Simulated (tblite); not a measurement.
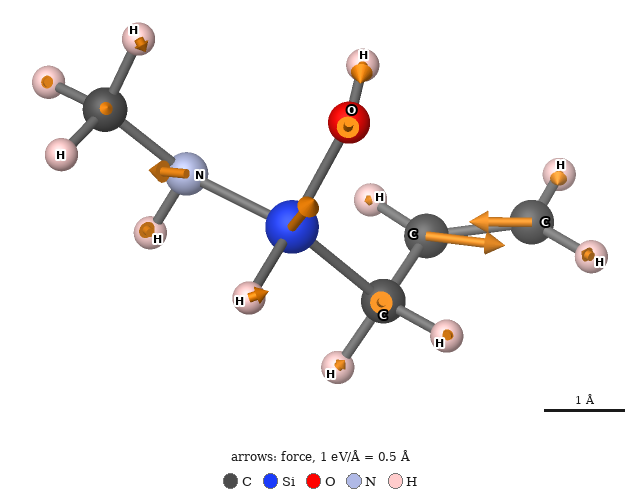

Starting geometry of C₄H₁₁NOSi with the computed forces as orange arrows. A ball-and-stick model, seen at a tilt.

Computed with GFN2-xTB geometry optimisation, gas phase (tblite 0.8.0). 

**What follows when this structure is relaxed?**

It isn't relaxed: the largest force vector, on a C atom, is 2.04 eV/Å. The final displacements have little in common with the starting forces (cosine between the two patterns 0.15). After 118 geometry steps the energy has fallen by 32.6 kJ/mol. The atom that moves furthest after the best rigid fit is an H atom (0.64 Å). Largest moves by element: H 0.64 Å, C 0.40 Å, O 0.21 Å, N 0.14 Å, Si 0.06 Å. Some distances before and after: O–Si 1.663 → 1.626 Å, C–C 1.354 → 1.323 Å, C–Si 1.887 → 1.911 Å, N–Si 1.698 → 1.722 Å. Bond angles that change, for instance: N–Si–H 107.0° → 117.7°, Si–N–H 108.0° → 118.4°, O–Si–H 109.0° → 100.0°. Among other motions, groups turn about O–Si by about 20°, C–C by about 20°.

Run time: the GFN2-xTB geometry optimisation behind this (18 atoms in its input) needed 1.3 s of wall time on one thread of Arm Neoverse N1, with a peak memory of 0.18 GiB. The host was shared with other jobs.
